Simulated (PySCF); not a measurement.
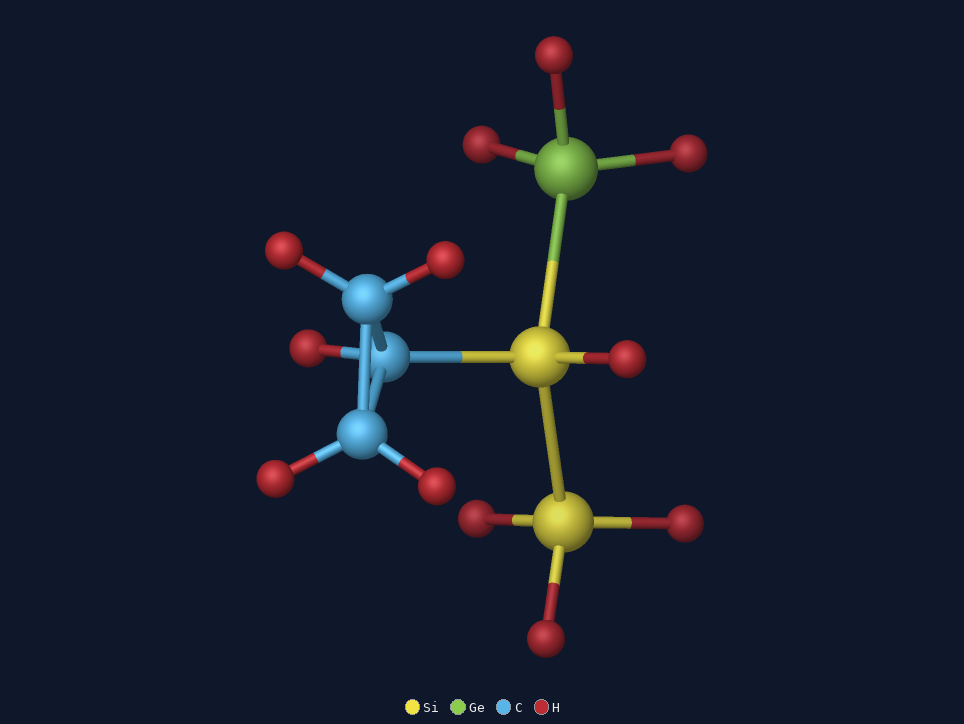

Ball-and-stick drawing of a structure. Every bond is drawn as one stick, whatever its order.

Geometry: an end point of a reaction path computed with GFN2-xTB.

Describe the molecule.

Formula C3H12GeSi2. SMILES: `[SiH3][Si@@H]([GeH3])C1CC1`. Among its groups: Si–H bond. Coordination, clear cases only: 2 Si tetrahedral; 1 Ge tetrahedral.

Timing: the PBE0/pcSseg-1 NMR shielding run behind this (18 atoms in its input) took 53 s of wall time on one thread of Arm Neoverse N1, with a peak memory of 0.87 GiB. The host was shared, so the time is rough.
